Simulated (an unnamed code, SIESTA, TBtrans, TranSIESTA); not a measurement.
# Transport through Al(111) with the stacking steps - + + -

Which level of theory is enough for the transmission of Al(111) with the stacking steps - + + -? The current runs along the third cell vector; the first and last atoms are layers of the leads.

Main program and level: SIESTA 5.4.2, TranSIESTA 5.4.2, TBtrans 5.4.2 and the unnamed code; PBE, numerical atomic orbitals (DZP), PseudoDojo norm-conserving files converted to PSML; other levels are named step by step, in the first sound run; inputs show where later runs differ.

### 1. Set-up

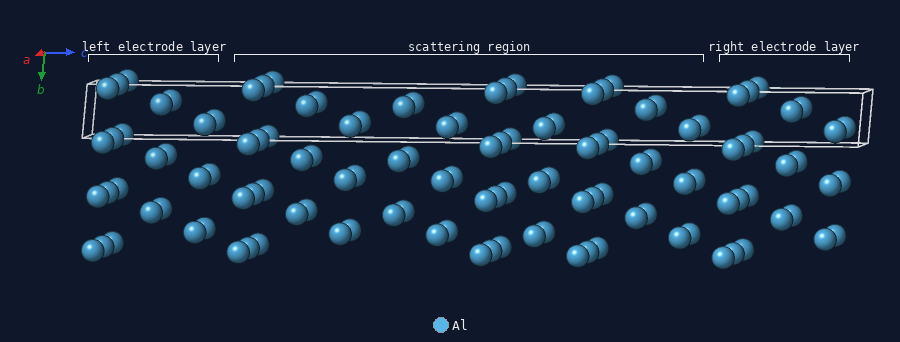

Start, viewed from the side, with the c axis across the page; aluminium blue. 2×3×1 cells are drawn. Some periodic images of atoms are drawn too.

The cell holds 16 atoms: 16 Al. Cell: a = 2.857 Å, b = 2.857 Å, c = 37.320 Å, α = 90.0°, β = 90.0°, γ = 60.0°. Regions: left electrode layer, 3 atoms (3 Al); scattering region, 10 atoms (10 Al); right electrode layer, 3 atoms (3 Al). The structure's axis is c.

Coordinates:

```xyz
16
Lattice="2.8567 0.0000 0.0000 1.4284 2.4740 0.0000 0.0000 0.0000 37.3199" Properties=species:S:1:pos:R:3 pbc="T T T"
Al    0.0000    0.0000    1.1662
Al    1.4284    0.8247    3.4987
Al    2.8567    1.6493    5.8312
Al    0.0000    0.0000    8.1637
Al    1.4284    0.8247   10.4962
Al    2.8567    1.6493   12.8287
Al    1.4284    0.8247   15.1612
Al    2.8567    1.6493   17.4937
Al    0.0000    0.0000   19.8262
Al    2.8567    1.6493   22.1587
Al    0.0000    0.0000   24.4912
Al    1.4284    0.8247   26.8237
Al    2.8567    1.6493   29.1562
Al    0.0000    0.0000   31.4887
Al    1.4284    0.8247   33.8212
Al    2.8567    1.6493   36.1537
```

### 2. The electrode

The half-infinite leads enter through self-energies, which come from the Hamiltonian of one bulk principal layer. This run also gives the lead's Fermi level, to which the junction is matched.

File ELEC.fdf:

```
SystemLabel ELEC
NumberOfAtoms 3
NumberOfSpecies 1
%block ChemicalSpeciesLabel
  1 13 Al
%endblock ChemicalSpeciesLabel
LatticeConstant 1.0 Ang
%block LatticeVectors
  2.856711 0.000000 0.000000
  1.428356 2.473985 0.000000
  0.000000 0.000000 6.997485
%endblock LatticeVectors
AtomicCoordinatesFormat Ang
%block AtomicCoordinatesAndAtomicSpecies
  0.000000 0.000000 1.166248 1
  1.428356 0.824662 3.498743 1
  2.856711 1.649323 5.831238 1
%endblock AtomicCoordinatesAndAtomicSpecies
XC.Functional GGA
XC.Authors PBE
PAO.BasisSize DZP
PAO.EnergyShift 0.01 Ry
PAO.SplitNorm 0.15
Mesh.Cutoff 250 Ry
ElectronicTemperature 300 K
Spin non-polarized
MaxSCFIterations 200
SCF.MustConverge true
SCF.DM.Tolerance 0.0001
SCF.H.Tolerance 0.001 eV
SCF.Mixer.Method Pulay
SCF.Mixer.Weight 0.05
SCF.Mixer.History 10
WriteMullikenPop 1
%block kgrid.MonkhorstPack
  10 0 0 0.0
  0 10 0 0.0
  0 0 14 0.0
%endblock kgrid.MonkhorstPack
Diag.ParallelOverK true
TS.HS.Save true
TS.DE.Save true
```

The run is started by

```console
$ OMP_NUM_THREADS=1 mpirun -n 4 siesta ELEC.fdf > dzp.lead.out
```

Output:

```text
[set-up: chosen lines alone; mixer, timer, moment and ruler lines and repeats of a warning are left out throughout]
                           *  WELCOME TO SIESTA  *
reinit: Reading from file ELEC.fdf
reinit: System Label: ELEC
%block PAO.Basis                 # Define Basis set
# WARNING: This information might be incomplete!
Al                    2                    # Species label, number of l-shells
 n=3   0   2                         # n, l, Nzeta
   6.130      4.449
   1.000      1.000
 n=3   1   2 P   1                   # n, l, Nzeta, Polarization, NzetaPol
   7.969      5.883
   1.000      1.000
%endblock PAO.Basis
siesta: System type = bulk
initatomlists: Number of atoms, orbitals, and projectors:      3    39    54
redata: Spin configuration                          = none
redata: Mesh Cutoff                                 =   250.0000 Ry
redata: Max. number of SCF Iter                     =      200
Total number of electrons:     9.000000
siesta: k-grid: Number of k-points = 760
Attempting to read DM from file... Failed...
InitMesh: MESH = 24 x 24 x 72 = 41472
InitMesh: Mesh cutoff (required, used) =   250.000   260.094 Ry
[...]
iscf     Eharris(eV)        E_KS(eV)     FreeEng(eV)     dDmax    Ef(eV) dHmax(eV)
   scf:    1     -180.318969     -188.918706     -188.922115  1.649283 -4.521810  0.068800
   scf:    2     -188.919394     -188.919050     -188.922473  0.001821 -4.523601  0.065170
   scf:    3     -188.924782     -188.921995     -188.925636  0.031038 -4.556494  0.000703
   scf:    4     -188.922000     -188.921998     -188.925637  0.000237 -4.556341  0.000386
   scf:    5     -188.921997     -188.921998     -188.925637  0.000096 -4.556572  0.000046
SCF Convergence by DM+H criterion
max |DM_out - DM_in|         :     0.0000958311
max |H_out - H_in|      (eV) :     0.0000460933
SCF cycle converged after 5 iterations
[...]
siesta: E_KS(eV) =             -188.9220
[...]
Max    0.000001    constrained
[...]
siesta: Final energy (eV):
siesta:  Band Struct. =     -82.033677
siesta:       Kinetic =      69.323179
siesta:       Hartree =       0.282152
siesta:         Edftu =       0.000000
siesta:       Eso     =       0.000000
siesta:    Ext. field =       0.000000
siesta:         Exch. =     -75.419854
siesta:         Corr. =     -12.986042
siesta:     Bulk bias =       0.000000
siesta:   Exch.-corr. =     -88.405896
siesta:  Ion-electron =     -63.379743
siesta:       Ion-ion =    -106.741689
siesta:       Ekinion =       0.000000
siesta: D3 dispersion =       0.000000
siesta:         Total =    -188.921998
siesta:         Fermi =      -4.556572
[...]
WARNING: BASIS_ENTHALPY and BASIS_HARRIS_ENTHALPY files are deprecated. They will be removed in future releases.
[...]
Mulliken Atomic Populations:
Atom #   charge [q] valence [e]  Species
     1     0.000000    3.000000  Al
     2    -0.000000    3.000000  Al
     3    -0.000000    3.000000  Al
--------------------
 Total    -0.000000
[...]
Job completed
Job completed
```

The job ended after 8 s (4 MPI ranks of Arm Neoverse V2, shared host; peak memory 0.68 GiB).

Numbers from this step:

| Property | Result |
| --- | --- |
| free energy | -188.9256 eV |
| Fermi energy | -4.557 eV |
| orbitals | 39 |
| largest coupling past the next principal layer | 1.08e-7 eV |

SIESTA lists orbital radii in bohr. The longest on the lead's atoms, 7.97 bohr, is 4.22 Å, so two such orbitals overlap up to 8.43 Å; the nearest atoms of layers two apart are 9.47 Å apart. The projectors of the pseudopotentials let the Hamiltonian reach a little farther than the overlap.

The open system couples each principal layer to its neighbours alone. The stored Hamiltonian's elements past the next layer are 1.1e-7 eV at most, small enough to leave out.

### 3. The junction at zero bias, case PBE, DZP

This step: PBE, numerical atomic orbitals (DZP), PseudoDojo norm-conserving files converted to PSML; open system by non-equilibrium Green functions (TranSIESTA 5.4.2).

Now the junction itself. A periodic cycle gives a start, then the density is found from Green functions with open boundaries, summed on a complex contour that starts below the deepest valence shell.

File DEV.fdf:

```
SystemLabel DEV
NumberOfAtoms 16
NumberOfSpecies 1
%block ChemicalSpeciesLabel
  1 13 Al
%endblock ChemicalSpeciesLabel
LatticeConstant 1.0 Ang
%block LatticeVectors
  2.856711 0.000000 0.000000
  1.428356 2.473985 0.000000
  0.000000 0.000000 37.319921
%endblock LatticeVectors
AtomicCoordinatesFormat Ang
%block AtomicCoordinatesAndAtomicSpecies
  0.000000 0.000000 1.166248 1
  1.428356 0.824662 3.498743 1
  2.856711 1.649323 5.831238 1
  0.000000 0.000000 8.163733 1
  1.428356 0.824662 10.496228 1
  2.856711 1.649323 12.828723 1
  1.428356 0.824662 15.161218 1
  2.856711 1.649323 17.493713 1
  0.000000 0.000000 19.826208 1
  2.856711 1.649323 22.158703 1
  0.000000 0.000000 24.491198 1
  1.428356 0.824662 26.823694 1
  2.856711 1.649323 29.156189 1
  0.000000 0.000000 31.488684 1
  1.428356 0.824662 33.821179 1
  2.856711 1.649323 36.153674 1
%endblock AtomicCoordinatesAndAtomicSpecies
XC.Functional GGA
XC.Authors PBE
PAO.BasisSize DZP
PAO.EnergyShift 0.01 Ry
PAO.SplitNorm 0.15
Mesh.Cutoff 250 Ry
ElectronicTemperature 300 K
Spin non-polarized
MaxSCFIterations 200
SCF.MustConverge true
SCF.DM.Tolerance 0.002
SCF.H.Tolerance 0.03 eV
TS.SCF.DM.Tolerance 0.0001
TS.SCF.H.Tolerance 2.205e-04 Ry
SCF.Mixer.Method Pulay
SCF.Mixer.Weight 0.05
SCF.Mixer.History 10
WriteMullikenPop 1
%block kgrid.MonkhorstPack
  10 0 0 0.0
  0 10 0 0.0
  0 0 2 0.0
%endblock kgrid.MonkhorstPack
%block TS.Elecs
  Left
  Right
%endblock TS.Elecs
%block TS.Elec.Left
  HS ELEC.TSHS
  DM-init bulk
  chemical-potential Left
  semi-inf-direction -A3
  electrode-position 1
  bulk true
  Eta 0.0001 eV
  Out-of-core true
  tbt.Out-of-core false
%endblock TS.Elec.Left
%block TS.Elec.Right
  HS ELEC.TSHS
  DM-init bulk
  chemical-potential Right
  semi-inf-direction +A3
  electrode-position end -1
  bulk true
  Eta 0.0001 eV
  Out-of-core true
  tbt.Out-of-core false
%endblock TS.Elec.Right
%block TS.ChemPots
  Left
  Right
%endblock TS.ChemPots
%block TS.ChemPot.Left
  mu V/2
  contour.eq
    begin
      C-Left
      T-Left
    end
%endblock TS.ChemPot.Left
%block TS.Contour.C-Left
  part circle
  from -30.0 eV + V/2 to -10 kT + V/2
  points 25
  method g-legendre
%endblock TS.Contour.C-Left
%block TS.Contour.T-Left
  part tail
  from prev to inf
  points 10
  method g-fermi
%endblock TS.Contour.T-Left
%block TS.ChemPot.Right
  mu -V/2
  contour.eq
    begin
      C-Right
      T-Right
    end
%endblock TS.ChemPot.Right
%block TS.Contour.C-Right
  part circle
  from -30.0 eV - V/2 to -10 kT - V/2
  points 25
  method g-legendre
%endblock TS.Contour.C-Right
%block TS.Contour.T-Right
  part tail
  from prev to inf
  points 10
  method g-fermi
%endblock TS.Contour.T-Right
TS.Elecs.Neglect.Principal true
TS.Contours.Eq.Pole 2.5 eV
%block TS.Contours.nEq
  neq
%endblock TS.Contours.nEq
%block TS.Contour.nEq.neq
  part line
  from -|V|/2 - 5 kT to |V|/2 + 5 kT
  delta 0.02 eV
  method mid-rule
%endblock TS.Contour.nEq.neq
Diag.ParallelOverK true
SaveElectrostaticPotential true
DM.UseSaveDM true
SolutionMethod transiesta
TS.Voltage 0 eV
TS.SCF.dQ.Converge false
TS.Contours.nEq.Eta 0.005 eV
```

The run is started by

```console
$ OMP_NUM_THREADS=1 mpirun -n 4 siesta DEV.fdf > dzp.scf0.out
```

Output:

```text
[set-up: chosen lines alone; mixer, timer, moment and ruler lines and repeats of a warning are left out throughout]
                           *  WELCOME TO SIESTA  *
reinit: Reading from file DEV.fdf
reinit: System Label: DEV
# WARNING: This information might be incomplete!
siesta: System type = bulk
initatomlists: Number of atoms, orbitals, and projectors:     16   208   288
redata: Spin configuration                          = none
redata: Mesh Cutoff                                 =   250.0000 Ry
redata: Max. number of SCF Iter                     =      200
Total number of electrons:    48.000000
siesta: k-grid: Number of k-points = 116
Electrode: Left has very few k-points in the semi-infinite direction, at least 20 is recommended.
ts: Voltage                                         =    0.0000 Volts
ts: Electronic temperature                          =  300.000000 K
ts: Solution method                                 =    BTD
ts:           >> Electrodes <<
ts: >> Left
ts:   Semi-infinite direction for electrode         = negative wrt. E3
ts:   Chemical shift                                =    0.000000 eV
ts:   Electronic temperature                        =  300.000000 K
ts:   Bulk H, S in electrode region                 =    T
ts: >> Right
ts:   Semi-infinite direction for electrode         = positive wrt. E3
ts:   Chemical shift                                =    0.000000 eV
ts:   Electronic temperature                        =  300.000000 K
ts:   Bulk H, S in electrode region                 =    T
ts:            >> Residual contour <<
ts:    Number of poles                              =   16
ts:          >> Equilibrium contour <<
 Left principal cell is extending out with 384 elements:
    Atom 3 connects with atom 1
    Orbital 37 connects with orbital 11
    Hamiltonian value: |H(37,6368)|@R=2 =  0.108E-06 eV
    Overlap          :  S(37,6368)|@R=2 =   0.00
 Right principal cell is extending out with 384 elements:
    Atom 1 connects with atom 3
    Orbital 11 connects with orbital 37
    Hamiltonian value: |H(11,9826)|@R=-2 =  0.108E-06 eV
    Overlap          :  S(11,9826)|@R=-2 =   0.00
Attempting to read DM, EDM from TSDE file... Failed...
Attempting to read DM from file... Failed...
transiesta: Initialization run using siesta
InitMesh: MESH = 24 x 24 x 360 = 207360
InitMesh: Mesh cutoff (required, used) =   250.000   257.173 Ry
[...]
iscf     Eharris(eV)        E_KS(eV)     FreeEng(eV)     dDmax    Ef(eV) dHmax(eV)
   scf:    1     -959.700157    -1006.875730    -1006.894788  1.661292 -4.574204 14.609642
   scf:    2     -886.554376     -970.241693     -970.258772  0.021750 -4.275232118.932675
   scf:    3    -1011.899851    -1007.322842    -1007.342205  0.021947 -4.552771  7.951721
   scf:    4    -1007.533208    -1007.480366    -1007.499640  0.001757 -4.559899  2.283022
   scf:    5    -1007.484148    -1007.482554    -1007.501912  0.004568 -4.595506  2.238970
   scf:    6    -1007.516426    -1007.503017    -1007.522737  0.019883 -4.784093  0.898955
   scf:    7    -1007.503175    -1007.504066    -1007.523814  0.001859 -4.801968  0.782370
   scf:    8    -1007.503735    -1007.504598    -1007.524391  0.003970 -4.842535  0.636042
   scf:    9    -1007.506369    -1007.505592    -1007.525381  0.000144 -4.844669  0.408352
   scf:   10    -1007.503252    -1007.505697    -1007.525474  0.001283 -4.860082  0.381013
   scf:   11    -1007.506318    -1007.506041    -1007.525820  0.000143 -4.858195  0.251672
   scf:   12    -1007.506205    -1007.506296    -1007.526074  0.000150 -4.856030  0.031663
   scf:   13    -1007.506313    -1007.506316    -1007.526097  0.000050 -4.856685  0.008225
SCF Convergence by DM+H criterion
max |DM_out - DM_in|         :     0.0000500370
max |H_out - H_in|      (eV) :     0.0082254054
SCF cycle converged after 13 iterations
[...]
*  WELCOME TO TRANSIESTA  *
[...]
transiesta: Initializing bulk DM in electrodes.
[...]
transiesta: Charge distribution, target =     48.00000
Total charge                  [Q]  :     47.99889
Device                        [D]  :     29.03087
Left                          [E1] :     8.03303
Left                 / device [C1] :     0.96980
Right                         [E2] :     8.03303
Right                / device [C2] :     0.96519
Other                         [O]  :      0.96697
Excess charge                [dQ]  : -1.10873E-03
ts-q:         D        E1        C1        E2        C2         dQ
ts-q:    28.925     8.033     0.859     8.033     0.799 -0.385E+00
[...]
iscf     Eharris(eV)        E_KS(eV)     FreeEng(eV)     dDmax    Ef(eV) dHmax(eV)
ts-scf:    1    -1187.958087    -1193.877174    -1193.877174  0.070708 -4.856685 14.310224
ts-q:    27.992     8.033     1.145     8.033     1.200 -0.630E+00
ts-scf:    2     -853.835082    -1097.405542    -1097.405542  1.363017 -4.856685163.052259
ts-q:    30.041     8.033     1.203     8.033     1.204  0.148E+01
ts-scf:    3    -1263.348807    -1176.141192    -1176.141192  1.026743 -4.856685 85.560679
ts-q:    29.975     8.033     1.189     8.033     1.207  0.140E+01
ts-scf:    4    -1188.208404    -1188.259267    -1188.259267  0.764292 -4.856685 64.471061
ts-q:    29.208     8.033     1.010     8.033     1.100  0.350E+00
ts-scf:    5    -1195.498848    -1201.895323    -1201.895323  0.797320 -4.856685 13.738279
ts-q:    29.170     8.033     1.037     8.033     1.053  0.292E+00
ts-scf:    6    -1202.058199    -1202.303859    -1202.303859  0.033200 -4.856685 10.743348
ts-q:    29.091     8.033     0.997     8.033     1.010  0.131E+00
ts-scf:    7    -1199.509786    -1201.177181    -1201.177181  0.022087 -4.856685  4.923169
ts-q:    29.083     8.033     0.994     8.033     1.005  0.115E+00
ts-scf:    8    -1200.892219    -1201.048720    -1201.048720  0.002336 -4.856685  4.378017
ts-q:    29.045     8.033     0.979     8.033     0.982  0.395E-01
ts-scf:    9    -1199.485187    -1200.327045    -1200.327045  0.011902 -4.856685  1.471828
ts-q:    29.031     8.033     0.973     8.033     0.968  0.441E-02
ts-scf:   10    -1199.538944    -1199.946396    -1199.946396  0.006021 -4.856685  0.221915
ts-q:    29.023     8.033     0.964     8.033     0.961 -0.191E-01
ts-scf:   11    -1199.390484    -1199.672028    -1199.672028  0.003605 -4.856685  0.602338
ts-q:    29.025     8.033     0.970     8.033     0.963 -0.966E-02
ts-scf:   12    -1199.892976    -1199.782823    -1199.782823  0.002234 -4.856685  0.342464
ts-q:    29.026     8.033     0.972     8.033     0.965 -0.351E-02
ts-scf:   13    -1199.929619    -1199.855690    -1199.855690  0.000982 -4.856685  0.307171
ts-q:    29.027     8.033     0.971     8.033     0.966 -0.332E-02
ts-scf:   14    -1199.855363    -1199.855745    -1199.855745  0.000933 -4.856685  0.106986
ts-q:    29.029     8.033     0.971     8.033     0.968  0.500E-03
ts-scf:   15    -1199.946937    -1199.900964    -1199.900964  0.000987 -4.856685  0.064490
ts-q:    29.028     8.033     0.970     8.033     0.967 -0.182E-02
ts-scf:   16    -1199.848298    -1199.874956    -1199.874956  0.000337 -4.856685  0.021778
ts-q:    29.028     8.033     0.971     8.033     0.967 -0.676E-03
ts-scf:   17    -1199.900237    -1199.887451    -1199.887451  0.000185 -4.856685  0.025364
ts-q:    29.028     8.033     0.971     8.033     0.967 -0.144E-02
ts-scf:   18    -1199.870242    -1199.878948    -1199.878948  0.000172 -4.856685  0.010208
ts-q:    29.028     8.033     0.971     8.033     0.967 -0.129E-02
ts-scf:   19    -1199.882371    -1199.880640    -1199.880640  0.000046 -4.856685  0.002499
SCF Convergence by DM+H criterion
max |DM_out - DM_in|         :     0.0000461732
max |H_out - H_in|      (eV) :     0.0024991886
     Q(TS) - Q(dev)          :    -0.0012857454
SCF cycle converged after 19 iterations
[...]
siesta: E_KS(eV) =            -1007.4639
[...]
Max    0.232651    constrained
[...]
Max    0.062057    constrained
[...]
transiesta: Charge distribution, target =     48.00000
Total charge                  [Q]  :     47.99871
Device                        [D]  :     29.02779
Left                          [E1] :     8.03303
Left                 / device [C1] :     0.97066
Right                         [E2] :     8.03303
Right                / device [C2] :     0.96723
Other                         [O]  :      0.96697
Excess charge                [dQ]  : -1.28575E-03
[...]
siesta: Final energy (eV):
siesta:  Band Struct. =    -449.857004
siesta:       Kinetic =     369.699184
siesta:       Hartree =     -10.972406
siesta:         Edftu =       0.000000
siesta:       Eso     =       0.000000
siesta:    Ext. field =       0.000000
siesta:         Exch. =    -402.230579
siesta:         Corr. =     -69.263519
siesta:     Bulk bias =       0.000000
siesta:   Exch.-corr. =    -471.494098
siesta:  Ion-electron =    -325.419736
siesta:       Ion-ion =    -569.276845
siesta:       Ekinion =       0.000000
siesta: D3 dispersion =       0.000000
siesta:         Total =   -1007.463901
ts:         E-dN  =       0.000000
ts:     Band Stru =    -290.984880
ts:       Kinetic =     236.824473
ts:      Ion-elec =    -384.961764
ts:         Total =   -1199.880640
siesta:         Fermi =      -4.856685
siesta: Atomic forces (eV/Ang):
siesta:      1   -0.000000    0.000000    0.001886
siesta:      2   -0.000001   -0.000000   -0.001704
siesta:      3    0.000000   -0.000001   -0.232651
siesta:      4    0.000000    0.000001    0.048716
siesta:      5   -0.000001   -0.000001   -0.038943
siesta:      6    0.000002    0.000002   -0.037143
siesta:      7   -0.000002   -0.000002    0.062057
siesta:      8    0.000000    0.000001   -0.000804
siesta:      9    0.000001    0.000001   -0.061104
siesta:     10   -0.000001   -0.000001    0.035587
siesta:     11   -0.000000    0.000000    0.039728
siesta:     12   -0.000000   -0.000001   -0.043165
siesta:     13    0.000000    0.000001    0.002288
siesta:     14    0.000000   -0.000001    0.227121
siesta:     15   -0.000001   -0.000000    0.000179
siesta:     16    0.000000    0.000001   -0.002038
siesta: ----------------------------------------
siesta:    Tot   -0.000000   -0.000000    0.000011
[...]
WARNING: BASIS_ENTHALPY and BASIS_HARRIS_ENTHALPY files are deprecated. They will be removed in future releases.
[...]
Mulliken Atomic Populations:
Atom #   charge [q] valence [e]  Species
     1     0.000004    2.999996  Al
     2     0.000171    2.999829  Al
     3    -0.002023    3.002023  Al
     4     0.011078    2.988922  Al
     5     0.012836    2.987164  Al
     6    -0.022883    3.022883  Al
     7    -0.011390    3.011390  Al
     8     0.025635    2.974365  Al
     9    -0.011362    3.011362  Al
    10    -0.022826    3.022826  Al
    11     0.012676    2.987324  Al
    12     0.010307    2.989693  Al
    13    -0.000809    3.000809  Al
    14    -0.000125    3.000125  Al
    15    -0.000004    3.000004  Al
    16     0.000001    2.999999  Al
--------------------
 Total     0.001286
[...]
Job completed
Job completed
```

Wall time 1.9 min (4 MPI ranks); peak memory 1.1 GiB.

Numbers from this step:

```yaml
orbitals: 208
excess_charge_of_the_open_region: -0.00129 e
```

The open region is not held to a fixed charge; it ends 0.0013 electron under neutrality, which is small.

[end of part 1 of 4]

[Logs are printed without paths, hosts, clocks, repeated set-up lines and the standing remarks that a program may print on its own settings, such as how far it seeks lower states.]

[Hosts, paths, dates, database ids (printed as entryN), source tags and the programs' standing remarks are cut or masked in the printed files.]

[The hand estimate by Mott's formula is printed only where it lies within 25 % of the full integral.]
